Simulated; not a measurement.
The calculation's input:

```
crystal:
  periodic: [false, false, false]
  atoms:
    - {symbol: Al, position_ang: [-0.798376, -1.280332, 0.577240]}
    - {symbol: H, position_ang: [1.740808, 0.197178, -0.607636]}
    - {symbol: Cl, position_ang: [-0.120663, -2.825431, -0.659703]}
    - {symbol: Cl, position_ang: [-2.177459, -1.795107, 2.063122]}
    - {symbol: C, position_ang: [-0.181942, 0.545846, 0.363620]}
    - {symbol: C, position_ang: [0.831700, 0.784979, -0.753624]}
    - {symbol: H, position_ang: [-1.073983, 1.168816, 0.222026]}
    - {symbol: H, position_ang: [0.223319, 0.860906, 1.333333]}
    - {symbol: H, position_ang: [0.430146, 0.506663, -1.730640]}
    - {symbol: H, position_ang: [1.126351, 1.836585, -0.807637]}
basis:
  gaussian: {orbitals: def2-TZVPP}
hamiltonian: {xc: pbe0, dispersion: d4}
output: {orbitals: {seedname: orbitals}}
```

Run with:

```sh
dft run in.yaml --threads 4 --pin off --events-out ev --progress --plain --max-ram 9574MiB
```

The product side of a reaction path; geometry: PBE0-D4/def2-TZVP.

All numbers below come from RKS PBE0-D4/def2-TZVPP.

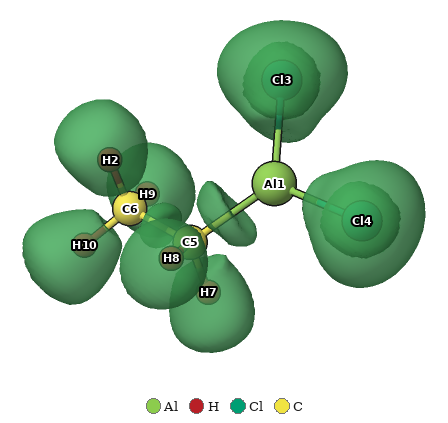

C2H5AlCl2. Isosurface of the ELF at 0.8 (green), seen at a tilt. Core shells and regions of very low density are left out.

Identify the bonds, lone pairs and shells in this picture.

Answer. The surface consists of one region between bonded Al–C atoms (shared pairs), one region between bonded C–C atoms (shared pairs), five regions around hydrogen nuclei and two regions on Cl in which the atom's valence shell and bonds are merged.

Values along some short contacts:
C–C (1.53 Å): the ELF peaks at about 0.95 between the atoms (a covalent bond). C–Al (1.94 Å): the ELF peaks at about 0.95 between the atoms; a shared but strongly polarised pair.

Cost: the PBE0-D4/def2-TZVPP run behind this (10 atoms in its input) took 3 s (wall time) on 4 threads of Intel Xeon Platinum 8488C. The host was shared with other jobs. The program was a development build.
